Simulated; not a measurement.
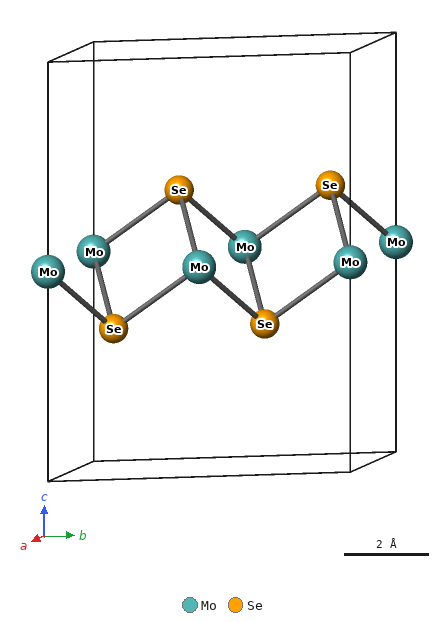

**Figure 1.** The input geometry (ball-and-stick view of the 1 × 2 repeat of the cell, with the vacuum cut short, seen slightly off an axis).

Single-point calculation of MoSe$_{2}$

MoSe$_{2}$ (slab, 3 atoms in the cell), computed with DFT PBE+D3(BJ), scalar-relativistic, plane waves, PAW, spin-polarised.

Figures and captions count atoms from 1; the log counts them from 0 in places.

### The input
```yaml
crystal:
  lattice:
    - [3.72074784, 0.0, 0.0]
    - [-1.86037392, 3.2222621505, 0.0]
    - [0.0, 0.0, 32.0]
  atoms:
    - { symbol: Mo, position: [0.0, 0.0, 0.5], spin: 1.0 }
    - { symbol: Se, position: [0.3333333333, 0.6666666667, 0.5493092724] }
    - { symbol: Se, position: [0.6666666667, 0.3333333333, 0.4506907276] }
  periodic: [true, true, false]
basis:
  ecutwfc: 420
kpoints:
  mp_grid: { grid: [6, 6, 1] }
hamiltonian:
  xc: pbe
  dispersion: d3bj
scf:
  occupations: { method: gaussian, width: 0.1 }
  lower_state_search: "off"
output:
  forces: true
  stress: true
  eigenvalues: true
  populations: true
magnetization:
  spin_polarized: true
```

Run as:
```bash
dft run input.yaml --threads 1 --pin off --max-ram 3072MiB --backend cpu --events-out ev --progress --plain --runs-dir out
```

### The program's output
```
Engine: dft, x86_64-unknown-linux-gnu
Pseudopotentials: kind: paw
Pseudopotential: Mo, paw, valence charge 14, recommended cutoff 420 eV (normal), Mo.paw
Pseudopotential: Se, paw, valence charge 16, recommended cutoff 420 eV (normal), Se.paw
Functional definition: PBE
  parameter kappa = 0.804
  parameter beta = 0.06672455060314922
  exchange = pbe_x(kappa = kappa, mu = beta*pi^2/3)
  correlation = pbe_c(beta = beta)
Crystal: 3 atoms, lattice volume = 383.655 Å³
Basis set: ecut = 420 eV, 7523 PW (Γ), exchange–correlation on 50×50×432 points (8 copies of the dense FFT grid, shifted against one another)
Bands: 29, of which v1, the nominal top of the filled ones, is band 23 counted from 1 (22 counted from 0)
Symmetry: 12 space group operations
Space group: P-3m1 (ITA 164), of the structure as read, at distance tolerance 7.3e-5 Å
Magnetic group: BNS 164.85 (UNI 1315), of the structure as read, at distance tolerance 7.3e-5 Å
k-points: 7 of 36
Non-local potential: Mo, projectors of the file, l = 0: 3, l = 1: 2, l = 2: 2, l = 3: 1
Non-local potential: Se, projectors of the file, l = 0: 2, l = 1: 2, l = 2: 3, l = 3: 1
PAW form: soft (Blöchl's): semilocal exchange-correlation on the pseudo side does not see the compensation charge
PAW one-centre angular grid: Mo, 590 points (default); XC on 64 Gauss nodes
PAW one-centre angular grid: Se, 590 points (default); XC on 64 Gauss nodes
Initial density: superposition of atomic densities (neutral atoms: chi_scale 0, normalization atom)
Starting moments: Σ|m| = 1 μB on 1 of 3 sites
Initial wavefunctions: pseudopotential atomic-orbital guess
Functional: x = pbe(κ = 0.804, μ = 0.2195149727645171), c = pbe(β = 0.06672455060314922)
SCF iter   1: F=—  HF=-15897.204177 eV  |F-HF|=—  |Δ(HF+E_count)|=         —  Δρ=2.41e-2 (↑2.41e-2 ↓1.25e-2)  dr2=9.28e0  dr2_m=2.34e-1  M=0.381 μB ∫|m|=0.465 μB  β_m=0.30  ethr=3.10e-3  ⟨swp⟩=11.8  Hψ=2292  notcnv=0
preconditioner: auto → LDOS  [metal: Δε(μ)=0.017 eV  Ē_g=8.585 eV  σ=0.100 eV  W_gap=0.10  n_scr=18 (ndim 8)  ℏωp=8.0 eV  f_vac=0.780  D(μ)=3.87/eV (n_scr^D=12)]
spin=Collinear: LDOS preconditioning applied to the charge; magnetization (m = ρ↑ − ρ↓) channel mixes plain (no charge-response kernel on spin).
SCF iter   2: F=—  HF=-15896.485675 eV  |F-HF|=—  |Δ(HF+E_count)|=   7.19e-1  Δρ=1.85e-2 (↑1.85e-2 ↓9.61e-3)  dr2=5.73e0  dr2_m=1.45e-1  M=0.246 μB ∫|m|=0.377 μB  β_m=0.30  ethr=3.10e-3  ⟨swp⟩=2.9  Hψ=719  notcnv=0  defer=15
SCF iter   3: F=—  HF=-15895.544422 eV  |F-HF|=—  |Δ(HF+E_count)|=   9.41e-1  Δρ=6.97e-3 (↑6.08e-3 ↓6.97e-3)  dr2=1.67e-1  dr2_m=6.25e-2  M=0.224 μB ∫|m|=0.435 μB  β_m=0.30  ethr=3.10e-3  ⟨swp⟩=3.2  Hψ=826  notcnv=0  defer=15
SCF iter   4: F=—  HF=-15895.603805 eV  |F-HF|=—  |Δ(HF+E_count)|=   5.94e-2  Δρ=5.43e-3 (↑5.43e-3 ↓3.86e-3)  dr2=1.34e-1  dr2_m=4.63e-2  M=0.145 μB ∫|m|=0.350 μB  β_m=0.30  ethr=3.62e-4  ⟨swp⟩=2.9  Hψ=727  notcnv=0  defer=12
SCF iter   5: F=—  HF=-15895.628353 eV  |F-HF|=—  |Δ(HF+E_count)|=   2.45e-2  Δρ=3.10e-3 (↑2.40e-3 ↓3.10e-3)  dr2=1.50e-2  dr2_m=2.33e-2  M=0.157 μB ∫|m|=0.335 μB  β_m=0.30  ethr=2.92e-4  ⟨swp⟩=2.4  Hψ=572  notcnv=0  defer=12
SCF iter   6: F=—  HF=-15895.635902 eV  |F-HF|=—  |Δ(HF+E_count)|=   7.55e-3  Δρ=2.73e-3 (↑2.73e-3 ↓1.74e-3)  dr2=9.31e-3  dr2_m=1.72e-2  M=0.118 μB ∫|m|=0.285 μB  β_m=0.30  ethr=3.27e-5  ⟨swp⟩=2.9  Hψ=691  notcnv=0  defer=12
SCF iter   7: F=—  HF=-15895.638415 eV  |F-HF|=—  |Δ(HF+E_count)|=   2.51e-3  Δρ=1.80e-3 (↑1.80e-3 ↓1.65e-3)  dr2=2.88e-4  dr2_m=1.05e-2  M=0.109 μB ∫|m|=0.257 μB  β_m=0.30  ethr=2.02e-5  ⟨swp⟩=2.4  Hψ=542  notcnv=0  defer=12
SCF iter   8: F=—  HF=-15895.640744 eV  |F-HF|=—  |Δ(HF+E_count)|=   2.33e-3  Δρ=1.45e-3 (↑1.45e-3 ↓1.34e-3)  dr2=1.47e-4  dr2_m=6.81e-3  M=0.097 μB ∫|m|=0.229 μB  β_m=0.30  ethr=6.26e-7  ⟨swp⟩=3.1  Hψ=704  notcnv=0  defer=11
Mixer restart at iter 8: flushing history
spin-set hold released at iteration 8 (site moments contracting): the magnetisation degrees of freedom join the quasi-Newton model from the next iteration; the mixer history was flushed
SCF iter   9: F=—  HF=-15895.642325 eV  |F-HF|=—  |Δ(HF+E_count)|=   1.58e-3  Δρ=1.16e-3 (↑1.16e-3 ↓1.10e-3)  dr2=5.15e-5  dr2_m=4.48e-3  M=0.088 μB ∫|m|=0.206 μB  β_m=0.53  ethr=3.20e-7  ⟨swp⟩=2.9  Hψ=570  notcnv=0  defer=11
SCF iter  10: F=—  HF=-15895.645862 eV  |F-HF|=—  |Δ(HF+E_count)|=   3.54e-3  Δρ=3.18e-4 (↑3.18e-4 ↓2.72e-4)  dr2=2.71e-5  dr2_m=3.04e-4  M=0.060 μB ∫|m|=0.123 μB  β_m=0.82  ethr=1.12e-7  ⟨swp⟩=4.0  Hψ=972  notcnv=0  defer=10
SCF iter  11: F=—  HF=-15895.646299 eV  |F-HF|=—  |Δ(HF+E_count)|=   4.37e-4  Δρ=1.02e-4 (↑6.17e-5 ↓1.02e-4)  dr2=2.08e-5  dr2_m=2.24e-5  M=0.050 μB ∫|m|=0.094 μB  β_m=0.91  ethr=5.88e-8  ⟨swp⟩=3.4  Hψ=883  notcnv=0  defer=11
SCF iter  12: F=—  HF=-15895.646351 eV  |F-HF|=—  |Δ(HF+E_count)|=   5.21e-5  Δρ=5.24e-5 (↑5.24e-5 ↓4.04e-5)  dr2=5.16e-6  dr2_m=7.30e-6  M=0.046 μB ∫|m|=0.084 μB  β_m=0.96  ethr=4.51e-8  ⟨swp⟩=3.5  Hψ=898  notcnv=0  defer=11
SCF iter  13: F=—  HF=-15895.646367 eV  |F-HF|=—  |Δ(HF+E_count)|=   1.55e-5  Δρ=4.01e-5 (↑4.01e-5 ↓3.15e-5)  dr2=1.33e-6  dr2_m=4.41e-6  M=0.044 μB ∫|m|=0.079 μB  β_m=0.98  ethr=1.12e-8  ⟨swp⟩=2.9  Hψ=820  notcnv=0  defer=11
SCF iter  14: F=—  HF=-15895.646378 eV  |F-HF|=—  |Δ(HF+E_count)|=   1.14e-5  Δρ=3.71e-5 (↑2.38e-5 ↓3.71e-5)  dr2=2.03e-6  dr2_m=3.10e-6  M=0.042 μB ∫|m|=0.075 μB  β_m=0.83  ethr=2.88e-9  ⟨swp⟩=3.2  Hψ=871  notcnv=0  defer=11
SCF iter  15: F=—  HF=-15895.646405 eV  |F-HF|=—  |Δ(HF+E_count)|=   2.62e-5  Δρ=1.45e-5 (↑1.45e-5 ↓1.37e-5)  dr2=4.11e-7  dr2_m=6.49e-7  M=0.034 μB ∫|m|=0.060 μB  β_m=0.80  ethr=2.88e-9  ⟨swp⟩=4.2  Hψ=1170  notcnv=0  defer=11
SCF iter  16: F=—  HF=-15895.646412 eV  |F-HF|=—  |Δ(HF+E_count)|=   6.91e-6  Δρ=8.02e-6 (↑8.02e-6 ↓7.62e-6)  dr2=1.50e-8  dr2_m=2.12e-7  M=0.029 μB ∫|m|=0.051 μB  β_m=0.86  ethr=2.17e-10  ⟨swp⟩=14.5  Hψ=2886  notcnv=0
iter 17 did not close the SCF: its close was put off for a magnetic moment that had not settled (scf_convergence_deferred on its scf_iter line)
SCF iter  17: F=-15895.646414 eV  HF=-15895.646414 eV  |F-HF|=4.54e-8  |Δ(HF+E_count)|=   2.49e-6  Δρ=4.42e-6 (↑3.24e-6 ↓4.42e-6)  dr2=8.78e-9  dr2_m=4.95e-8  M=0.025 μB ∫|m|=0.044 μB  β_m=0.93  ethr=3.26e-11  ⟨swp⟩=10.2  Hψ=2131  notcnv=0
iter 18 did not close the SCF: its close was put off for a magnetic moment that had not settled (scf_convergence_deferred on its scf_iter line)
SCF iter  18: F=-15895.646415 eV  HF=-15895.646415 eV  |F-HF|=2.84e-9  |Δ(HF+E_count)|=   7.40e-7  Δρ=1.54e-6 (↑1.19e-6 ↓1.54e-6)  dr2=7.85e-9  dr2_m=5.20e-9  M=0.023 μB ∫|m|=0.039 μB  β_m=0.86  ethr=1.91e-11  ⟨swp⟩=5.0  Hψ=2128  notcnv=0
iter 19 did not close the SCF: its close was put off for a magnetic moment that had not settled (scf_convergence_deferred on its scf_iter line)
SCF iter  19: F=-15895.646415 eV  HF=-15895.646415 eV  |F-HF|=1.26e-8  |Δ(HF+E_count)|=   1.02e-7  Δρ=7.18e-7 (↑4.17e-7 ↓7.18e-7)  dr2=7.80e-10  dr2_m=9.61e-10  M=0.022 μB ∫|m|=0.037 μB  β_m=0.89  ethr=1.71e-11  ⟨swp⟩=4.2  Hψ=1876  notcnv=0
iter 20 did not close the SCF: its close was put off for a magnetic moment that had not settled (scf_convergence_deferred on its scf_iter line)
SCF iter  20: F=-15895.646415 eV  HF=-15895.646415 eV  |F-HF|=1.35e-9  |Δ(HF+E_count)|=   3.47e-8  Δρ=3.11e-7 (↑1.84e-7 ↓3.11e-7)  dr2=1.04e-10  dr2_m=2.10e-10  M=0.021 μB ∫|m|=0.036 μB  β_m=0.94  ethr=1.70e-12  ⟨swp⟩=3.2  Hψ=1889  notcnv=0
SCF iter  21: F=-15895.646415 eV  HF=-15895.646415 eV  |F-HF|=4.77e-10  |Δ(HF+E_count)|=   7.76e-9  Δρ=1.14e-7 (↑9.18e-8 ↓1.14e-7)  dr2=2.60e-12  dr2_m=3.62e-11  M=0.021 μB ∫|m|=0.035 μB  ethr=1.00e-12  ⟨swp⟩=1.9  Hψ=1772  notcnv=0
WARN: dispersion: an atom stands within reach of a switch of its C6 between two reference coordination numbers of its element: through that C6 alone, e_disp changes by 0.025 eV or more while the distances to its neighbours run over a stretch of 0.05 Å that contains this geometry (sites counted from 0 in the run's list of atoms or, in a supercell that it derives, in that cell's: here a list of 3) — site 0 (Mo): coordination number 6.546 (about 6.28 to 6.81 with every neighbour 0.05 Å farther or nearer), switch near 6.499 between the references 11.056 (weight 0.97) and 1.942 (weight 0.03), e_disp changing by some 0.14 eV. This is how the published method behaves, and the energy and the forces stay consistent. Where you compare this geometry's total energy with another's, compare their components.e_disp too, and, where the geometries are yours to choose, keep both on one side of the switch, which a site's coordination number tells: a relaxation that ends in reach of it can search the other side under relax.adjacent_minimum: search, except where no move that the cell, the constraints and the symmetry allow carries the atom there
SCF 1 converged in 21 iterations: F = -15895.646415 eV  dr2 = 2.60e-12
  greatest PAW one-centre occupation: 1.000 electrons in one spin orbital (limit 2), on the Se atom at site 2 (counted from 0), in its partial waves of l = 2
```

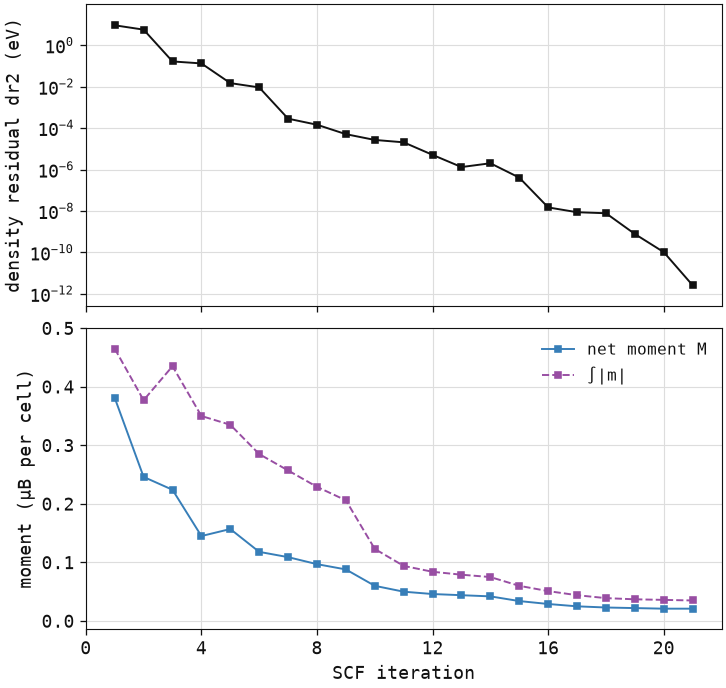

**Figure 2.** Convergence of the self-consistent field: density residual dr2 and magnetic moment against the SCF iteration. The residual falls almost steadily, with no more than small rises. The net moment goes from 0.4 to 0.0 μB per cell, and ∫|m| falls to zero.

```
SCF converged after 21 iterations
Magnetization: 0.0207 μB (23.0103 up, 22.9897 down)
Absolute magnetization: 0.0365 μB (∫|ρ↑−ρ↓|, with the PAW one-centre terms)
Spin contamination: 0.0004 ħ² per cell (⟨S²⟩ above its minimum at these occupations)
Per-site moments (μB) at R_I (Å): [(0.018438807975542138, 1.09948181151623), (-0.0011933085170464366, 1.0994818115162306), (-0.001193308517046513, 1.09948181151623)]
Free energy (F): -15895.646415 eV
Harris-Foulkes:  -15895.646415 eV  (|F-HF|=4.77e-10)
Internal energy: -15895.641802 eV  (E = F + TS)
E sigma→0 (E₀):  -15895.644108 eV
Entropy (-TS):   -0.004613 eV (-1.538 meV/atom)
Fermi energy:    -5.111343 eV
--- Per-component energies (eV) ---
  E_band       = -1614.073742
  E_kinetic    = 667.901141
  E_local      = -107991.094247  (includes V_loc(G=0)·N_el)
  E_nonlocal   = -1047.159955
  E_hartree    = 53441.420148
  E_xc         = -387.287269
  E_vxc        = -419.122957  (∫ρ·V_xc dr)
  E_paw        = -7024.559231  (= ΣΔE_a)
  E_vpaw       = 292.563208  (= ΣTr[D̂ρ^β])
  E_aug_tail   = -0.001149  (compensation charges beyond the density's cutoff)
  E_ewald      = 46445.968180
  E_disp       = -0.829420  (pairwise vdW)
  E_smearing   = -0.004613  (= −TS)
  E_closure    = -0.000000  (closes the sum)
  Σ components = -15895.646415   (vs F -15895.646415, Δ=0.00e0)
--- Forces (eV/Å), atoms counted from 1 ---
  atom   1  Mo     0.00000000     0.00000000     0.00000000
  atom   2  Se     0.00000000    -0.00000000    -0.63534139
  atom   3  Se     0.00000000     0.00000000     0.63534139
  max |Σ_I F_I| component: 1.16e-18 eV/Å
--- 2D stress c σ (N/m, compression-positive) ---
       -6.797459      -0.000000       0.000000
        0.000000      -6.797459       0.000000
        0.000000       0.000000       0.000000
  P = ½ c Tr σ = -6.7975 N/m
--- Band table (eV; the first three rows and the last of 14) ---
  k-point 0 ↑: bands = ["-66.7905", "-52.7711", "-52.7711", "-52.7709", "-52.7709", "-52.7398", "-52.7398", "-52.7397", "-52.7397", "-52.7256", "-52.7254", "-40.8655", "-40.8655", "-40.6706", "-18.6719", "-17.8383", "-9.8220", "-8.4206", "-8.4206", "-6.7124", "-5.8159", "-5.8159", "-5.4002", "-5.4002", "-5.1185", "-2.2074", "-2.2074", "-1.0567", "-0.3443"]
  k-point 1 ↑: bands = ["-66.7896", "-52.7710", "-52.7709", "-52.7709", "-52.7707", "-52.7400", "-52.7400", "-52.7397", "-52.7396", "-52.7254", "-52.7253", "-40.8824", "-40.8694", "-40.6671", "-18.4453", "-17.7855", "-9.5004", "-8.8816", "-8.2975", "-7.3408", "-6.5294", "-6.3331", "-5.6444", "-4.7655", "-4.5391", "-3.0952", "-2.3844", "-0.2999", "0.0620"]
  k-point 2 ↑: bands = ["-66.7876", "-52.7710", "-52.7708", "-52.7704", "-52.7703", "-52.7401", "-52.7401", "-52.7397", "-52.7396", "-52.7252", "-52.7251", "-40.9162", "-40.8773", "-40.6601", "-17.9478", "-17.6597", "-9.5765", "-9.0504", "-8.4947", "-8.2364", "-6.8586", "-6.7796", "-5.9428", "-4.7254", "-4.3596", "-2.6505", "-2.3271", "0.2786", "0.9128"]
  k-point 6 ↓: bands = ["-66.7725", "-52.7710", "-52.7708", "-52.7708", "-52.7706", "-52.7402", "-52.7402", "-52.7400", "-52.7399", "-52.7251", "-52.7251", "-40.9061", "-40.9061", "-40.6220", "-17.5412", "-17.5412", "-9.2072", "-9.2072", "-9.1997", "-7.9812", "-7.9812", "-7.7239", "-5.0482", "-4.6111", "-4.6111", "-2.6492", "-2.6492", "1.1975", "2.0341"]
--- Löwdin populations: 3 sites ---
  site symbol       q [e]    m [muB]
     0     Mo     13.5513     0.0238
     1     Se     16.1500    -0.0018
     2     Se     16.1500    -0.0018
  spilling = 0.003232 (of n_electrons = 46.000000)
```

### File populations.tsv
```
# site	symbol	l	j	q_up	q_dn
# orbitals = lowdin
# n_electrons = 46.000000
# spilling = 0.003232
0	Mo	0_4S	-	0.990818	0.990810
0	Mo	0_5S	-	0.274038	0.273284
0	Mo	1_4P	-	2.997797	2.997800
0	Mo	2_4D	-	2.524925	2.501839
1	Se	0_4S	-	0.928603	0.928526
1	Se	1_4P	-	2.145586	2.147425
1	Se	2_3D	-	4.999933	4.999933
2	Se	0_4S	-	0.928603	0.928526
2	Se	1_4P	-	2.145586	2.147425
2	Se	2_3D	-	4.999933	4.999933
```

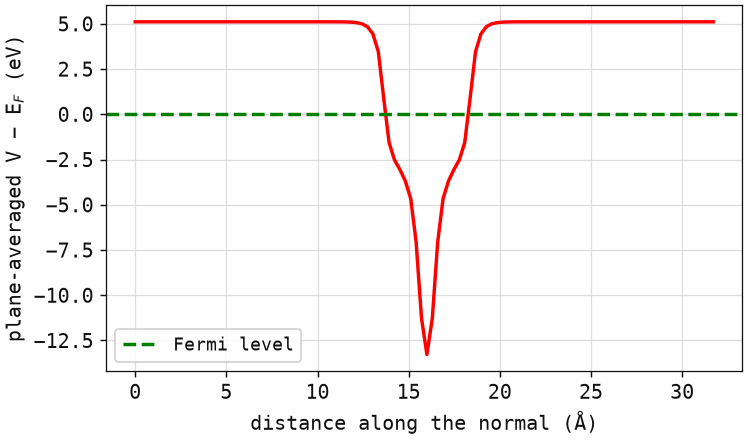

**Figure 3.** Plane average of the electrostatic potential energy of an electron across the cell, from the Fermi level. The vacuum level lies 5.11 eV above the Fermi level.

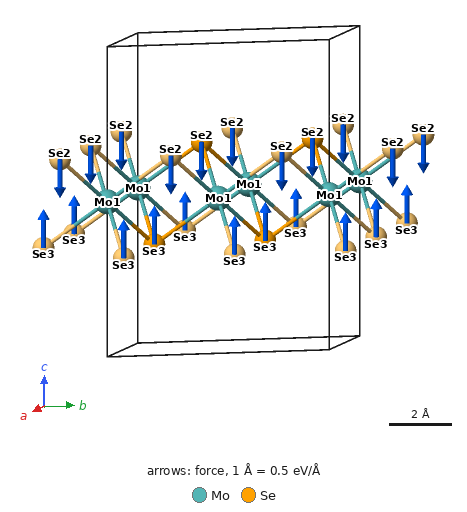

**Figure 4.** Forces on the atoms as blue arrows (ball-and-stick view of the 1 × 2 repeat of the cell, with the vacuum cut short, seen slightly off an axis; neighbours outside the cell are drawn fainter; atoms are numbered from 1 in the order of the input). The largest act on Se2, Se3 (0.64 eV/Å). The geometry is not a stationary point of this energy.

### Results in brief

- outcome: converged
- electrons treated: 46
- free energy: −15895.6464 eV
- work function, top face: 5.11 eV
- work function, bottom face: 5.11 eV
- Fermi energy: −5.111 eV
- gap on the k-point mesh: none (metallic)
- net moment of the cell: 0.02 μB
- integrated absolute moment: 0.04 μB
- work function (upper face): 5.11 eV
- largest force (length of the vector): 0.635 eV/Å
- hardware: 1 thread of Intel Xeon @ 2.50GHz (Skylake/Cascade Lake), 32 GiB of memory available, shared host
- wall time: 27 s
- peak memory: 0.71 GiB
